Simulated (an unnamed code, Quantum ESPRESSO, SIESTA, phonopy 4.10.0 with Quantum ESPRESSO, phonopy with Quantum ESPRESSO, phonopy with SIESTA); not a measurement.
# CaBe (Pm-3m): bases and programs for finite displacements

How far do programs and bases agree on the phonons of CaBe (Pm-3m)?

Method: DFT PBEsol, plane waves, GBRV ultrasoft pseudopotentials (first level), in Quantum ESPRESSO 7.5.

The structure was built from a prototype and need not be the compound's stable phase.

## (1) The structure

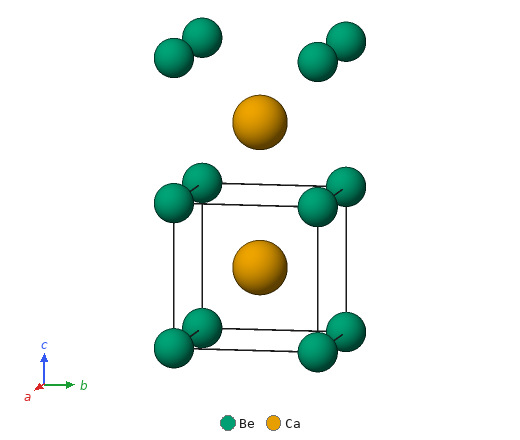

Start, viewed slightly off an axis; beryllium teal, calcium orange. 1×1×2 cells are drawn. Some periodic images of atoms are drawn too.

## (2) A first look

A cheap run with smearing and empty bands tells whether the crystal has a gap, which sets the smearing width and the k meshes later on.

This step: DFT PBEsol, scalar-relativistic, plane waves, PAW; PAW set soft_1 (unnamed code).

File input.yaml:

```yaml
crystal:
  lattice:
    - [3.62157822, 0.0, 0.0]
    - [0.0, 3.62157822, 0.0]
    - [0.0, 0.0, 3.62157822]
  atoms:
    - { symbol: Be, position: [0.0, 0.0, 0.0] }
    - { symbol: Ca, position: [0.5, 0.5, 0.5] }
kpoints:
  mp_grid: { grid: [6, 6, 6] }
hamiltonian:
  xc: pbesol
  pseudopotentials: { kind: paw, paw: { folder: soft_1 }, xc_functional: pbe }
scf:
  occupations: { method: gaussian, width: 0.1 }
output:
  forces: true
  stress: true
  eigenvalues: true
```

Command:

```console
dft run input.yaml --threads 4 --pin off --max-ram 9216MiB --backend cpu --events-out ev --progress --plain --runs-dir out
```

Numbers of over 12 decimals in the logs are rounded to 6 here.

Log:

```text
Engine: dft, aarch64-unknown-linux-gnu
Pseudopotentials: kind: paw
Pseudopotential: Be, paw, valence charge 2, recommended cutoff 420 eV (normal), soft_1/Be.paw
Pseudopotential: Ca, paw, valence charge 10, recommended cutoff 420 eV (normal), soft_1/Ca.paw
Functional definition: PBEsol
  exchange = pbesol_x
  correlation = pbesol_c
Crystal: 2 atoms, lattice volume = 47.500 Å³
Basis set: ecut = 420 eV, 925 PW (Γ), exchange–correlation on 50×50×50 points (8 copies of the dense FFT grid, shifted against one another)
Bands: 10, of which v1, the nominal top of the filled ones, is band 6 counted from 1 (5 counted from 0)
Symmetry: 48 space group operations
Space group: Pm-3m (ITA 221), of the structure as read, at distance tolerance 3.6e-5 Å
k-points: 20 of 216
Non-local potential: Be, projectors of the file, l = 0: 2, l = 1: 2, l = 2: 1
Non-local potential: Ca, projectors of the file, l = 0: 3, l = 1: 2, l = 2: 2
[...]
E_smearing   = -0.017664  (= −TS)
  E_closure    = 0.000000  (closes the sum)
  Σ components = -1883.161667   (vs F -1883.161667, Δ=0.00e0)
--- Forces (eV/Å), atoms counted from 1 ---
  atom   1  Be    -0.00000000     0.00000000     0.00000000
  atom   2  Ca     0.00000000     0.00000000     0.00000000
  max |Σ_I F_I| component: 3.25e-29 eV/Å
--- Stress (GPa, compression-positive) ---
       -3.764178      -0.000000       0.000000
       -0.000000      -3.764178       0.000000
        0.000000       0.000000      -3.764178
  P = ⅓ Tr σ = -3.7642 GPa (-37.642 kbar)
--- Band table (eV; the first three rows and the last of 20) ---
  k-point 0: bands = ["-35.4199", "-16.4436", "-16.4436", "-16.4436", "-0.2200", "6.7972", "6.7972", "8.8411", "8.8411", "8.8411"]
  k-point 1: bands = ["-35.4165", "-16.4889", "-16.4394", "-16.4394", "0.1047", "5.9956", "6.9570", "8.3652", "8.3652", "9.1008"]
  k-point 2: bands = ["-35.4097", "-16.5783", "-16.4312", "-16.4312", "1.0245", "4.2547", "7.3274", "7.7915", "7.7915", "10.1218"]
  k-point 19: bands = ["-35.3802", "-16.5726", "-16.5726", "-16.5726", "4.5267", "4.5267", "4.5267", "6.0851", "9.9677", "9.9677"]
[key lines of the parts left out:]
SCF converged after 6 iterations
Free energy (F): -1883.161667 eV
Fermi energy:    5.135581 eV
```

It took 0.37 s on 4 threads of Arm Neoverse V1, shared host; peak memory 0.26 GiB.

Worked out from the results:

| Quantity | Value |
| --- | --- |
| pressure | -3.764 GPa |
| volume per atom | 23.75 Å³ |
| gap on the k-mesh | 0 eV |

No gap opens on this mesh, so smearing is kept; the start stands at -3.8 GPa.

## (3) Relaxing the cell, Quantum ESPRESSO PBEsol

A level has its own equilibrium cell, which is sought here; levels that aren't relaxed below take the first one's cell. Plane waves with GBRV ultrasoft potentials: the basis doesn't move with the atoms and converges with the cutoff.

This step: DFT PBEsol, plane waves, GBRV ultrasoft pseudopotentials (Quantum ESPRESSO 7.5).

File relax.py:

```python
import os
import numpy as np
from ase.io import read, write
from ase.calculators.espresso import Espresso, EspressoProfile
from ase.constraints import FixSymmetry
from ase.optimize import BFGS
from ase.filters import FrechetCellFilter

def calculator(label):
    return Espresso(profile=EspressoProfile(command='mpirun -n 4 pw.x -nk 4', pseudo_dir=os.path.abspath('pseudo')), directory=label,
                    pseudopotentials={'Be': 'Be.upf', 'Ca': 'Ca.upf'}, kpts=(12, 12, 12),
                    input_data=dict(ecutwfc=61.0, ecutrho=366.0, occupations='smearing', smearing='fd', degauss=0.00735, conv_thr=1e-10,
                                    mixing_beta=0.7, electron_maxstep=200, tprnfor=True, tstress=True))

atoms = read('POSCAR')
atoms.set_constraint(FixSymmetry(atoms, symprec=1e-3))
atoms.calc = calculator('relax')
opt = BFGS(FrechetCellFilter(atoms), trajectory='relax.traj')
if not opt.run(fmax=0.002, steps=80):
    raise RuntimeError('relaxation not converged')
print('cell', atoms.cell.cellpar().round(4), 'volume per atom', round(atoms.get_volume() / len(atoms), 4))
```

File POSCAR:

```
Be Ca
 1.0000000000000000
     3.6215782200000000    0.0000000000000000    0.0000000000000000
     0.0000000000000000    3.6215782200000000    0.0000000000000000
     0.0000000000000000    0.0000000000000000    3.6215782200000000
 Be  Ca 
   1   1
Direct
  0.0000000000000000  0.0000000000000000  0.0000000000000000
  0.5000000000000000  0.5000000000000000  0.5000000000000000
```

Command:

```console
python relax.py
```

Log:

```text
[clock times left out]
Step          Energy          fmax
BFGS:    0    -1399.752581        0.551196
BFGS:    1    -1399.764988        0.499792
BFGS:    2    -1399.817881        0.055101
BFGS:    3    -1399.818471        0.004431
BFGS:    4    -1399.818474        0.000000
cell [ 3.4841  3.4841  3.4841 90.     90.     90.    ] volume per atom 21.1468
```

The steps of the relaxation:

```
step  energy less that of the first step (eV)  volume (Å³)
   1                                   0.0000        47.50
   2                                  -0.0124        46.94
   3                                  -0.0653        41.85
   4                                  -0.0659        42.33
   5                                  -0.0659        42.29
```

| conventional cell, symmetrised | before | after | change |
| --- | --- | --- | --- |
| a (Å) | 3.622 | 3.484 | -3.8 % |
| b (Å) | 3.622 | 3.484 | -3.8 % |
| c (Å) | 3.622 | 3.484 | -3.8 % |
| volume (Å³/atom) | 23.75 | 21.15 | -11.0 % |

Final coordinates:

```xyz
2
Lattice="3.4841 0.0000 0.0000 0.0000 3.4841 0.0000 0.0000 0.0000 3.4841" Properties=species:S:1:pos:R:3 pbc="T T T"
Be    0.0000    0.0000    0.0000
Ca    1.7421    1.7421    1.7421
```

Numbers from this step:

- volume per atom: 21.15 Å³

The cutoff is raised for this step, since the stress converges more slowly than the forces and a low one would shrink the cell.

## (4) Forces on displaced supercells, Quantum ESPRESSO PBEsol (own cell)

Moving one atom of a 2×2×2 supercell by 0.03 Å and reading all forces gives a row of force constants; symmetry keeps the number of cells small.

File forces.py:

```python
import os
import numpy as np
from ase.io import read, write
from ase.calculators.espresso import Espresso, EspressoProfile
from glob import glob

def calculator(label):
    return Espresso(profile=EspressoProfile(command='mpirun -n 4 pw.x -nk 4', pseudo_dir=os.path.abspath('pseudo')), directory=label,
                    pseudopotentials={'Be': 'Be.upf', 'Ca': 'Ca.upf'}, kpts=(5, 5, 5),
                    input_data=dict(ecutwfc=45.0, ecutrho=270.0, occupations='smearing', smearing='fd', degauss=0.00735, conv_thr=1e-10,
                                    mixing_beta=0.7, electron_maxstep=200, tprnfor=True, tstress=False))

forces = []
for name in sorted(glob('POSCAR-*')):
    atoms = read(name, format='vasp')
    atoms.calc = calculator(name.replace('POSCAR', 'disp'))
    forces.append(atoms.get_forces())
    print(name, 'energy', round(atoms.get_potential_energy(), 6), 'eV  largest force', round(float(abs(forces[-1]).max()), 5), 'eV/A', flush=True)
np.save('forces.npy', np.array(forces))
```

File POSCAR:

```
Be Ca
 1.0000000000000000
     3.4841054000000007    0.0000000000000000    0.0000000000000000
     0.0000000000000000    3.4841054000000007    0.0000000000000000
     0.0000000000000000    0.0000000000000000    3.4841054000000007
 Be  Ca 
   1   1
Direct
  0.0000000000000000  0.0000000000000000  0.0000000000000000
  0.5000000000000000  0.5000000000000000  0.5000000000000000
```

File displace.py:

```python
import phonopy
from phonopy.interface.calculator import read_crystal_structure, write_supercells_with_displacements

cell, info = read_crystal_structure('POSCAR', interface_mode='vasp')
ph = phonopy.Phonopy(cell, supercell_matrix=[2, 2, 2], primitive_matrix='P')
ph.generate_displacements(distance=0.03)
write_supercells_with_displacements('vasp', ph.supercell, ph.supercells_with_displacements)
ph.save('phonopy_disp.yaml')
print(len(ph.supercells_with_displacements), 'displaced supercells of', len(ph.supercell), 'atoms')
```

Command:

```console
python displace.py
python forces.py
```

Log:

```text
POSCAR-001 energy -11198.519913 eV  largest force 0.06465 eV/A
POSCAR-002 energy -11198.518879 eV  largest force 0.13382 eV/A
```

Hardware: 4 MPI ranks.

The largest force components lie between 0.065 and 0.13 eV/Å. The forces are taken at 45 Ry, well under the cutoff of the relaxation, so they carry a larger basis error.

## (5) From forces to phonons, Quantum ESPRESSO PBEsol (own cell)

Forces over shifts give the constants, symmetry fills in the rest, and the drift of the forces is removed so that the acoustic modes vanish at Γ. Only wavevectors that fit the supercell are exact.

File phonons.py:

```python
import numpy as np
import phonopy

ph = phonopy.load('phonopy_disp.yaml', produce_fc=False, is_nac=False)
f = np.load('forces.npy')
ph.forces = f - f.mean(axis=1, keepdims=True)
ph.produce_force_constants()
ph.symmetrize_force_constants()
ph.run_mesh([2, 2, 2], is_gamma_center=True)
for q, w, x in zip(ph.mesh.qpoints, ph.mesh.weights, ph.mesh.frequencies):
    print('q', np.round(q, 4), 'weight', w, 'THz', np.round(x, 3))
ph.run_mesh([15, 15, 15], is_gamma_center=True)
ph.run_thermal_properties(temperatures=[100, 300], cutoff_frequency=0.05)
for t, F, S, C in zip(*ph.thermal_properties.thermal_properties):
    print(f'T {t:.0f} K  F {F:.3f} kJ/mol  S {S:.3f} J/K/mol  Cv {C:.3f} J/K/mol')
```

Command:

```console
python phonons.py
```

Log:

```text
q [0. 0. 0.] weight 1 THz [-0.     0.     0.    10.267 10.267 10.267]
q [-0.5  0.   0. ] weight 3 THz [4.336 4.336 4.672 5.767 9.904 9.904]
q [-0.5 -0.5  0. ] weight 3 THz [-1.456 -1.456  3.774  7.344  7.344 10.572]
q [-0.5 -0.5 -0.5] weight 1 THz [4.312 4.312 4.312 6.524 6.524 6.524]
T 100 K  F 6.517 kJ/mol  S 17.875 J/K/mol  Cv 26.733 J/K/mol
T 300 K  F -1.624 kJ/mol  S 59.369 J/K/mol  Cv 45.333 J/K/mol
```

Worked out from the results:

- share of modes beyond 3i cm⁻¹ on the dense interpolated mesh: 0.0049
- lowest frequency on the path: -48.55 cm⁻¹
- highest optical zone-centre mode (no LO-TO term): 342.5 cm⁻¹
- lowest optical zone-centre mode: 342.5 cm⁻¹
- lowest mode on the q mesh (acoustic ones at the zone centre apart): -48.55 cm⁻¹

No LO-TO term; unit eigenvectors of the mass-weighted matrix. The modes at Γ (shares of kinetic energy by element, %):

```csv
mode,frequency (cm⁻¹),symmetry,Be %,Ca %
1,0.0,T1u,18,82
2,0.0,T1u,18,82
3,0.0,T1u,18,82
4,342.5,T1u,82,18
5,342.5,T1u,82,18
6,342.5,T1u,82,18
```

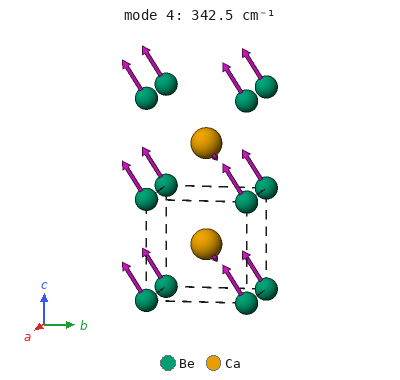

Displacement patterns of mode 4 at Γ; arrows are exaggerated. 1×1×2 cells are drawn. Some periodic images of atoms are drawn too.

Frequencies (cm⁻¹) at each irreducible wavevector; negative means imaginary. Frequencies by wavevector:

```csv
q (fractions),star,mode 1,mode 2,mode 3,mode 4,mode 5,mode 6
0 0 0,1,0,0,0,342.5,342.5,342.5
-0.5 0 0,3,144.6,144.6,155.8,192.4,330.4,330.4
-0.5 -0.5 0,3,-48.55,-48.55,125.9,245,245,352.6
-0.5 -0.5 -0.5,1,143.8,143.8,143.8,217.6,217.6,217.6
```

Phonopy, no LO-TO term. The phonon branches at the labelled points (cm⁻¹):

| point | branch 1 | branch 2 | branch 3 | branch 4 | branch 5 | branch 6 |
| --- | --- | --- | --- | --- | --- | --- |
| Γ | 0 | 0 | 0 | 342 | 342 | 342 |
| X | 145 | 145 | 156 | 192 | 330 | 330 |
| M | -49 | -49 | 126 | 245 | 245 | 353 |
| Γ | 0 | 0 | 0 | 342 | 342 | 342 |
| R | 144 | 144 | 144 | 218 | 218 | 218 |
| X | 145 | 145 | 156 | 192 | 330 | 330 |
| jump to R | 144 | 144 | 144 | 218 | 218 | 218 |
| M | -49 | -49 | 126 | 245 | 245 | 353 |

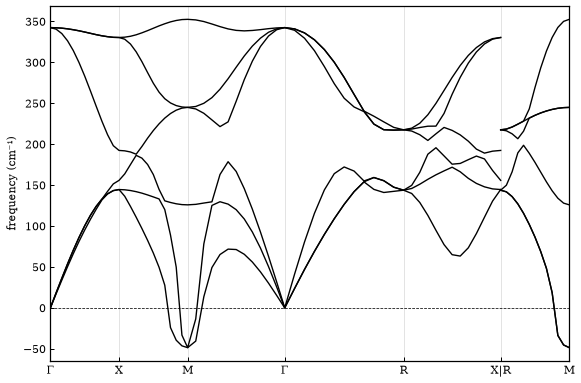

Phonon branches along the path.

The phonon density of states has structure finer than the step of the table below, so its rows give means over 25 cm⁻¹, whole bins alone (the curve runs from -54.7 to 373 cm⁻¹). Peaks (cm⁻¹: height): Be 79.7: 0.0104, 225.0: 0.0184, 278.7: 0.0212, 305.6: 0.0255, 335.2: 0.0364; Ca 85.1: 0.0145, 130.8: 0.0273, 173.9: 0.0349, 225.0: 0.0189.

Phonopy on the run's constants, 17x17x17 mesh, Gaussian sigma 3.1 cm-1. Table of phonon density of states by wavenumber; means over each step; values in 1/cm⁻¹/cell:

```csv
wavenumber (cm⁻¹),Be,Ca
-25,6.1e-4,3.2e-4
0,8.6e-6,2.1e-5
25,0.00118,0.00102
50,0.00325,0.00373
75,0.00827,0.0114
100,0.00640,0.0102
125,0.00525,0.0180
150,0.00463,0.0203
175,0.00298,0.0203
200,0.00293,0.00477
225,0.0129,0.0140
250,0.0116,0.00793
275,0.0124,0.00332
300,0.0138,0.00199
325,0.0253,0.00196
350,0.00834,4.6e-4
```

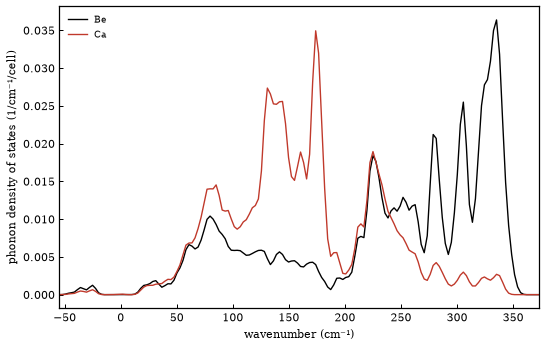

Phonon density of states, plotted against wavenumber.

The thermal lines of the log leave the imaginary modes out and are not taken as results.

The lowest mode on the 2×2×2 mesh, acoustic ones at Γ apart, is imaginary, 49i cm⁻¹.

## (6) The level's own cell, SIESTA PBEsol TZP

A level has its own equilibrium cell, which is sought here; levels that aren't relaxed below take the first one's cell. Strictly confined atomic orbitals (TZP) keep the basis small; forces then carry an error of the basis and a ripple from the real-space grid.

This step: DFT PBEsol, numerical atomic orbitals (TZP), PseudoDojo norm-conserving pseudopotentials converted to PSML (SIESTA 5.4.2).

File relax.py:

```python
import os
import numpy as np
from ase.io import read, write
from ase.units import Rydberg
from ase.calculators.siesta import Siesta
from ase.calculators.siesta.parameters import Species
from ase.constraints import FixSymmetry
from ase.optimize import BFGS
from ase.filters import FrechetCellFilter

def calculator(label):
    return Siesta(label='siesta', directory=label, command='mpirun -n 4 siesta < PREFIX.fdf > PREFIX.out', xc='PBEsol', basis_set='TZP',
                  energy_shift=0.005 * Rydberg, mesh_cutoff=800 * Rydberg, spin='non-polarized', pseudo_path=os.path.abspath('pseudo'), symlink_pseudos=True,
                  species=[Species(symbol=e, basis_set='TZP', pseudopotential=e + '.psml') for e in ['Be', 'Ca']],
                  fdf_arguments={'kgrid.MonkhorstPack': ['12 0 0 0.0', '0 12 0 0.0', '0 0 12 0.0'], 'SCF.DM.Tolerance': 1e-6, 'MaxSCFIterations': 200, 'SCF.MustConverge': True,
                                 'ElectronicTemperature': '0.1 eV', 'SCF.Mixer.Weight': 0.2, 'SCF.Mixer.History': 8, 'Diag.ParallelOverK': True, 'PAO.Polarization.NonPerturbative': True,
                                 'Grid.CellSampling': ['0.5 0.5 0.0', '0.5 0.0 0.5', '0.0 0.5 0.5']})

atoms = read('POSCAR')
atoms.set_constraint(FixSymmetry(atoms, symprec=1e-3))
atoms.calc = calculator('relax')
opt = BFGS(FrechetCellFilter(atoms), trajectory='relax.traj')
if not opt.run(fmax=0.002, steps=80):
    raise RuntimeError('relaxation not converged')
print('cell', atoms.cell.cellpar().round(4), 'volume per atom', round(atoms.get_volume() / len(atoms), 4))
```

POSCAR is that of step 4.

Command:

```console
python relax.py
```

Log:

```text
[clock times left out]
Step          Energy          fmax
BFGS:    0    -1425.923055        1.125269
BFGS:    1    -1425.973298        0.956550
BFGS:    2    -1426.100382        0.011242
BFGS:    3    -1426.100401        0.000986
cell [ 3.674  3.674  3.674 90.    90.    90.   ] volume per atom 24.7969
```

Hardware: 4 MPI ranks.

Relaxation path:

```csv
step,energy less that of the first step (eV),volume (Å³)
1,0.0000,42.29
2,-0.0502,43.33
3,-0.1773,49.67
4,-0.1773,49.59
```

```csv
"conventional cell, symmetrised",before,after,change
a (Å),3.484,3.674,+5.5 %
b (Å),3.484,3.674,+5.5 %
c (Å),3.484,3.674,+5.5 %
volume (Å³/atom),21.15,24.80,+17.3 %
```

Final coordinates:

```
CELL_PARAMETERS angstrom
3.67403 0.00000 0.00000
0.00000 3.67403 0.00000
0.00000 0.00000 3.67403
ATOMIC_POSITIONS crystal
Be 0.00000 0.00000 0.00000
Ca 0.50000 0.50000 0.50000
```

Worked out from the results:

```
volume per atom : 24.80 Å³
```

Its volume is 17.3 % above that of the first level, more than one functional should allow: the basis or the potentials of one of the two are at fault.

## (7) Displaced cells, SIESTA PBEsol TZP (own cell)

File forces.py:

```python
import os
import numpy as np
from ase.io import read, write
from ase.units import Rydberg
from ase.calculators.siesta import Siesta
from ase.calculators.siesta.parameters import Species
from glob import glob

def calculator(label):
    return Siesta(label='siesta', directory=label, command='mpirun -n 4 siesta < PREFIX.fdf > PREFIX.out', xc='PBEsol', basis_set='TZP',
                  energy_shift=0.005 * Rydberg, mesh_cutoff=800 * Rydberg, spin='non-polarized', pseudo_path=os.path.abspath('pseudo'), symlink_pseudos=True,
                  species=[Species(symbol=e, basis_set='TZP', pseudopotential=e + '.psml') for e in ['Be', 'Ca']],
                  fdf_arguments={'kgrid.MonkhorstPack': ['5 0 0 0.0', '0 5 0 0.0', '0 0 5 0.0'], 'SCF.DM.Tolerance': 1e-6, 'MaxSCFIterations': 200, 'SCF.MustConverge': True,
                                 'ElectronicTemperature': '0.1 eV', 'SCF.Mixer.Weight': 0.2, 'SCF.Mixer.History': 8, 'Diag.ParallelOverK': True, 'PAO.Polarization.NonPerturbative': True,
                                 'Grid.CellSampling': ['0.5 0.5 0.0', '0.5 0.0 0.5', '0.0 0.5 0.5']})

forces = []
for name in sorted(glob('POSCAR-*')):
    atoms = read(name, format='vasp')
    atoms.calc = calculator(name.replace('POSCAR', 'disp'))
    forces.append(atoms.get_forces())
    print(name, 'energy', round(atoms.get_potential_energy(), 6), 'eV  largest force', round(float(abs(forces[-1]).max()), 5), 'eV/A', flush=True)
np.save('forces.npy', np.array(forces))
```

File POSCAR:

```
Be Ca
 1.0000000000000000
     3.6740291000000016    0.0000000000000000    0.0000000000000000
     0.0000000000000000    3.6740291000000016    0.0000000000000000
     0.0000000000000000    0.0000000000000000    3.6740291000000016
 Be  Ca 
   1   1
Direct
  0.0000000000000000  0.0000000000000000  0.0000000000000000
  0.4999999999999999  0.4999999999999999  0.4999999999999999
```

displace.py is that of step 4.

Command:

```console
python displace.py
python forces.py
```

Log:

```text
POSCAR-001 energy -11408.676643 eV  largest force 0.07266 eV/A
POSCAR-002 energy -11408.675448 eV  largest force 0.15242 eV/A
```

Numbers from this step:

```
net force left over, by displaced cell : 2.10e-4, 3.00e-5 eV/Å
```

The largest force components lie between 0.073 and 0.15 eV/Å.

[end of part 1 of 2]

[Host names and launcher messages were left out of these logs when they were recorded.]

[Logs are printed without paths, hosts, clocks, repeated set-up lines and the standing remarks that a program may print on its own settings, such as how far it seeks lower states.]

[Hosts, paths, dates, database ids (printed as entryN), source tags and the programs' standing remarks are cut or masked in the printed files.]
